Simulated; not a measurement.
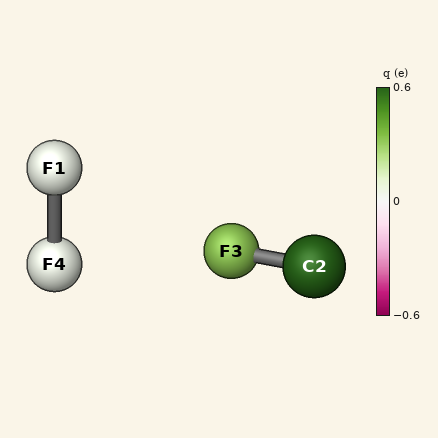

Atoms are coloured by their Mulliken charges. Charge +1, singlet. The computed structure is the end point of a PBE-D4/def2-SVP optimisation. No frequency run is at hand to confirm it as a minimum. Properties computed with RKS PBE-D4/def2-SVP.

Give the Mulliken charges atom by atom.

```json
{"atom": "F1", "value (e)": "0.04"}
{"atom": "C2", "value (e)": "0.59"}
{"atom": "F3", "value (e)": "0.33"}
{"atom": "F4", "value (e)": "0.04"}
```

Mulliken values depend strongly on the basis set and can even reverse the polarity of a bond.

Run time: the run behind this (4 atoms in its input) needed 17 s of wall time on 2 threads of Arm Neoverse V1. The host was shared, and the program was a development build.
